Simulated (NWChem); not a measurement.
**Single-point calculation, with input and output: CHF**

- system: CHF
- method: CCSD(T)/def2-SVP, RHF (NWChem 7.3.0)

The geometry comes from this level: GFN2-xTB.

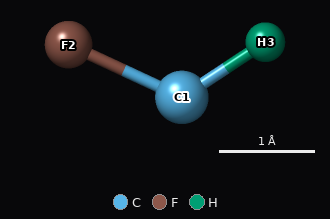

Figure 1. The input geometry (ball-and-stick view, seen at a tilt; atoms are numbered from 1 in the order of the input).

**Key numbers**

```csv
quantity,value
outcome,converged
total energy,−137.949876 hartree
SCF energy,−137.627753 hartree
MP2 energy,−137.921283 hartree
CCSD energy,−137.942299 hartree
correlation energy,−0.322123 hartree
(T) correction,−0.007577 hartree
basis functions,33
hardware,"1 thread of Intel Xeon (Sapphire Rapids), 16 GiB of memory available, shared host"
wall time,3.3 s
peak memory,0.099 GiB
```

**The input**
```
start chf
title "CHF"
memory total 2200 mb

geometry units angstroms noautosym nocenter noautoz
  C    -0.128130   -0.359190   -0.106370
  F     0.969610   -0.011280    0.530170
  H    -0.841470    0.370470   -0.423800
end

basis "ao basis" spherical bse
  * library def2-SVP
end

scf
  thresh 1e-08
  maxiter 80
  noprint "final vectors analysis"
end

ccsd
  freeze core 2
  maxiter 60
end

task ccsd(t) energy
```

Run as:
```bash
nwchem chf.nw > chf.out
```

**What the program printed**
```
Northwest Computational Chemistry Package (NWChem) 7.3.0
             --------------------------------------------------------

           Job information
           ---------------

    nwchem branch   = 7.3.0
    use scalapack   = T
    input           = chf.nw
    prefix          = chf.
    data base       = ./chf.db
    status          = startup
    nproc           =        1

           Memory information
           ------------------

    heap     =     72089598 doubles =      550.0 Mbytes
    stack    =     72089595 doubles =      550.0 Mbytes
    global   =    144179200 doubles =     1100.0 Mbytes (distinct from heap & stack)
    total    =    288358393 doubles =     2200.0 Mbytes
    verify   = yes
    hardfail = no

           Directory information
           ---------------------

  0 permanent = .
  0 scratch   = .

                                NWChem Input Module
                                -------------------

                                        CHF
                                        ---

 Scaling coordinates for geometry "geometry" by  1.889725989
 (inverse scale =  0.529177249)

                             Geometry "geometry" -> ""
                             -------------------------

 Output coordinates in angstroms (scale by  1.889725989 to convert to a.u.)

  No.       Tag          Charge          X              Y              Z
 ---- ---------------- ---------- -------------- -------------- --------------
    1 C                    6.0000    -0.12813000    -0.35919000    -0.10637000
    2 F                    9.0000     0.96961000    -0.01128000     0.53017000
    3 H                    1.0000    -0.84147000     0.37047000    -0.42380000

      Atomic Mass
      -----------

      C                 12.000000
      F                 18.998400
      H                  1.007825

 Effective nuclear repulsion energy (a.u.)      26.9760262675

            Nuclear Dipole moment (a.u.)
            ----------------------------
        X                 Y               Z
 ---------------- ---------------- ----------------
    13.4477436690    -3.5643822624     7.0099574519

            XYZ format geometry
            -------------------
     3
 geometry
 C                    -0.12813000    -0.35919000    -0.10637000
 F                     0.96961000    -0.01128000     0.53017000
 H                    -0.84147000     0.37047000    -0.42380000

 ==============================================================================
                                internuclear distances
 ------------------------------------------------------------------------------
       center one      |      center two      | atomic units |  angstroms
 ------------------------------------------------------------------------------
    2 F                |   1 C                |     2.48645  |     1.31577
    3 H                |   1 C                |     2.01946  |     1.06865
 ------------------------------------------------------------------------------
                         number of included internuclear distances:          2
 ==============================================================================

 ==============================================================================
                                 internuclear angles
 ------------------------------------------------------------------------------
        center 1       |       center 2       |       center 3       |  degrees
 ------------------------------------------------------------------------------
    2 F                |   1 C                |   3 H                |   121.34
 ------------------------------------------------------------------------------
                            number of included internuclear angles:          1
 ==============================================================================

 Summary of "ao basis" -> "" (spherical)
 ------------------------------------------------------------------------------
       Tag                 Description            Shells   Functions and Types
 ---------------- ------------------------------  ------  ---------------------
 *                          def2-SVP                  on all atoms

                      Basis "ao basis" -> "ao basis" (spherical)
                      -----
  [basis functions not shown]

 Summary of "ao basis" -> "ao basis" (spherical)
 ------------------------------------------------------------------------------
       Tag                 Description            Shells   Functions and Types
 ---------------- ------------------------------  ------  ---------------------
 C                          def2-SVP                 6       14   3s2p1d
 F                          def2-SVP                 6       14   3s2p1d
 H                          def2-SVP                 3        5   2s1p

                                 NWChem SCF Module
                                 -----------------

                                        CHF

  ao basis        = "ao basis"
  functions       =    33
  atoms           =     3
  closed shells   =     8
  open shells     =     0
  charge          =   0.00
  wavefunction    = RHF
  input vectors   = atomic
  output vectors  = ./chf.movecs
  use symmetry    = F
  symmetry adapt  = F

 Summary of "ao basis" -> "ao basis" (spherical)
 ------------------------------------------------------------------------------
       Tag                 Description            Shells   Functions and Types
 ---------------- ------------------------------  ------  ---------------------
 C                          def2-SVP                 6       14   3s2p1d
 F                          def2-SVP                 6       14   3s2p1d
 H                          def2-SVP                 3        5   2s1p

 Forming initial guess at       0.0s

      Superposition of Atomic Density Guess
      -------------------------------------

 Sum of atomic energies:        -137.41660090

      Non-variational initial energy
      ------------------------------

 Total energy =    -137.704056
 1-e energy   =    -243.266529
 2-e energy   =      78.586447
 HOMO         =      -0.186251
 LUMO         =      -0.065985

 Starting SCF solution at       0.1s

 ----------------------------------------------
         Quadratically convergent ROHF

 Convergence threshold     :          1.000E-08
 Maximum no. of iterations :           80
 Final Fock-matrix accuracy:          1.000E-10
 ----------------------------------------------

              iter       energy          gnorm     gmax       time
             ----- ------------------- --------- --------- --------
                 1     -137.5930048472  7.24D-01  2.13D-01      0.1
                 2     -137.6237924932  2.10D-01  6.19D-02      0.1
                 3     -137.6276759121  1.95D-02  8.42D-03      0.2
                 4     -137.6277530552  1.79D-04  4.84D-05      0.3
                 5     -137.6277530597  1.72D-08  5.76D-09      0.5
                 6     -137.6277530597  3.61D-10  1.48D-10      0.6

       Final RHF  results
       ------------------

         Total SCF energy =   -137.627753059721
      One-electron energy =   -243.531483626577
      Two-electron energy =     78.927704299375
 Nuclear repulsion energy =     26.976026267482

        Time for solution =      0.5s

             Final eigenvalues
             -----------------

              1
    1  -26.3509
    2  -11.3620
    3   -1.6498
    4   -0.9163
    5   -0.7666
    6   -0.7124
    7   -0.7002
    8   -0.3798
    9    0.0769
   10    0.2134
   11    0.3080
   12    0.5997
   13    0.6867
   14    0.6974
   15    0.7288
   16    0.8737
   17    1.3727
   18    1.4195

 center of mass
 --------------
 x =   0.94677075 y =  -0.24509779 z =   0.49411597

 moments of inertia (a.u.)
 ------------------
          16.495314053730          -7.535322246103         -21.770552112958
          -7.535322246103          50.732561140089          -4.542652377473
         -21.770552112958          -4.542652377473          42.454521219912

  Mulliken analysis of the total density
  --------------------------------------

    Atom       Charge   Shell Charges
 -----------   ------   -------------------------------------------------------
    1 C    6     5.80   1.99  1.02  0.55  1.56  0.60  0.07
    2 F    9     9.26   1.99  1.13  0.79  3.32  2.01  0.01
    3 H    1     0.95   0.78  0.14  0.03

       Multipole analysis of the density wrt the origin
       ------------------------------------------------

     L   x y z        total         open         nuclear
     -   - - -        -----         ----         -------
     0   0 0 0     -0.000000      0.000000     16.000000

     1   1 0 0     -0.363820      0.000000     13.447744
     1   0 1 0      0.687867      0.000000     -3.564382
     1   0 0 1     -0.130114      0.000000      7.009957

     2   2 0 0     -8.361121      0.000000     33.096151
     2   1 1 0     -0.494397      0.000000     -0.478652
     2   1 0 1     -0.585189      0.000000     18.087131
     2   0 2 0    -10.217319      0.000000      3.258589
     2   0 1 1     -0.556130      0.000000      0.065758
     2   0 0 2     -7.760646      0.000000      9.917617

                   Four-Index Transformation
                   -------------------------
          Number of basis functions:             33
          Number of shells:                      15
          Number of occupied orbitals:            8
          Number of occ. correlated orbitals:     6
          Block length:                          16
          Superscript MO index range:      3 -    8
          Subscript MO index range:        3 -   33
          MO coefficients read from:  ./chf.movecs
          Number of operator matrices in core:   42
          Half-transformed integrals produced

     Pass:    1     Index range:    3  -    8     Time:      0.06
 ------------------------------------------
 MP2 Energy (coupled cluster initial guess)
 ------------------------------------------
 Reference energy:           -137.627753059720590
 MP2 Corr. energy:             -0.293529897550007
 Total MP2 energy:           -137.921282957270591

 ****************************************************************************
              the segmented parallel ccsd program:    1 nodes
 ****************************************************************************

 level of theory    ccsd(t)
 number of core         2
 number of occupied     6
 number of virtual     25
 number of deleted      0
 total functions       33
 number of shells      15
 basis label          566

   ***** ccsd parameters *****
   iprt   =     0
   convi  =  0.100E-05
   maxit  =    60
   mxvec  =     5
 memory            144176316
  Using  1 OpenMP thread(s) in CCSD
  Failed reading restart vector from ./chf.t2
  Using MP2 initial guess vector

 iter     correlation     delta       rms       T2     Non-T2      Main
             energy      energy      error      ampl     ampl      Block
                                                time     time      time
   1     -0.3010420493 -3.010D-01  6.728D-02     0.12     0.00     0.11
   2     -0.3110242944 -9.982D-03  5.973D-02     0.12     0.00     0.11
   3     -0.3116782587 -6.540D-04  1.425D-02     0.12     0.00     0.11
   4     -0.3142376567 -2.559D-03  5.324D-03     0.13     0.00     0.12
   5     -0.3146087787 -3.711D-04  2.449D-03     0.12     0.00     0.11
   6     -0.3145434096  6.537D-05  1.052D-03     0.12     0.00     0.11
   7     -0.3145553477 -1.194D-05  5.190D-04     0.13     0.00     0.12
   8     -0.3145331292  2.222D-05  7.853D-05     0.13     0.00     0.12
   9     -0.3145435754 -1.045D-05  7.353D-05     0.13     0.00     0.12
  10     -0.3145441266 -5.512D-07  2.579D-05     0.13     0.00     0.12
  11     -0.3145457982 -1.672D-06  5.669D-06     0.13     0.00     0.12
  12     -0.3145460340 -2.358D-07  5.412D-06     0.12     0.00     0.11
  13     -0.3145461290 -9.499D-08  1.918D-06     0.13     0.00     0.12
  14     -0.3145461770 -4.806D-08  1.762D-06     0.12     0.00     0.11
  15     -0.3145462433 -6.624D-08  5.242D-07     0.12     0.00     0.11
                  *************converged*************

 -----------
 CCSD Energy
 -----------
 Reference energy:            -137.627753059720590
 CCSD corr. energy:             -0.314546243276648
 Total CCSD energy:           -137.942299302997242

 --------------------------------
 Spin Component Scaled (SCS) CCSD
 --------------------------------
 Same spin contribution:                 -0.065821333384955
 Same spin scaling factor:                1.130000000000000
 Opposite spin contribution:             -0.248724909891692
 Opposite spin scaling fact.:             1.270000000000000
 SCS-CCSD correlation energy:            -0.390258742287449
 Total SCS-CCSD energy:                -138.018011802008033
 memory            144176316

*********triples calculation*********

nkpass=    1; nvpass=    1; memdrv=          25650; memtrn=         413069; memavail=      144176148
 memory available/node                      144176148
 total number of virtual orbitals        25
 number of virtuals per integral pass    25
 number of integral evaluations           1
 number of occupied per triples pass      6
 number of triples passes                 1

 commencing integral evaluation        1 at           1.94
  symmetry use  F
 commencing triples evaluation - blocking       1
 Time for integral evaluation pass     1        0.11
 Time for triples evaluation pass      1        0.08

 pseudo-e(mp4)  -0.89040445022167E-02
 pseudo-e(mp5)   0.13270619777468E-02
        e(t)    -0.75769825244699E-02

 --------------
 CCSD(T) Energy
 --------------
 Reference energy:                    -137.627753059720590

 CCSD corr. energy:                     -0.314546243276648
 T(CCSD) corr. energy:                  -0.008904044502217
 Total CCSD+T(CCSD) energy:           -137.951203347499444

 CCSD corr. energy:                     -0.314546243276648
 (T) corr. energy:                      -0.007576982524470
 Total CCSD(T) energy:                -137.949876285521697

 routine      calls  cpu(0)   cpu-min  cpu-ave  cpu-max   i/o
 aoccsd          1     0.00     0.00     0.00     0.00    0.00
 iterdrv         1     0.01     0.01     0.01     0.01    0.00
 pampt          15     0.01     0.01     0.01     0.01    0.00
 t2pm           15     0.02     0.02     0.02     0.02    0.00
 sxy            15     0.03     0.03     0.03     0.03    0.00
 ints       215970     1.48     1.48     1.48     1.48    0.00
 t2eri        1800     0.13     0.13     0.13     0.13    0.00
 idx2         1800     0.06     0.06     0.06     0.06    0.00
 idx34          15     0.01     0.01     0.01     0.01    0.00
 ht2pm          15     0.02     0.02     0.02     0.02    0.00
 itm            15     0.07     0.07     0.07     0.07    0.00
 pdiis          15     0.00     0.00     0.00     0.00    0.00
 triples         1     0.00     0.00     0.00     0.00    0.00
 rdtrpo          1     0.00     0.00     0.00     0.00    0.00
 trpmos          1     0.11     0.11     0.11     0.11    0.00
 trpdrv          1     0.01     0.01     0.01     0.01    0.00
 dovvv        6300     0.03     0.03     0.03     0.03    0.00
 doooo        6300     0.01     0.01     0.01     0.01    0.00
 tengy        5400     0.02     0.02     0.02     0.02    0.00
 Total                 2.03     2.03     2.03     2.03    0.00

 Task  times  cpu:        2.7s     wall:        2.7s
 Total times  cpu:        2.7s     wall:        2.7s
```
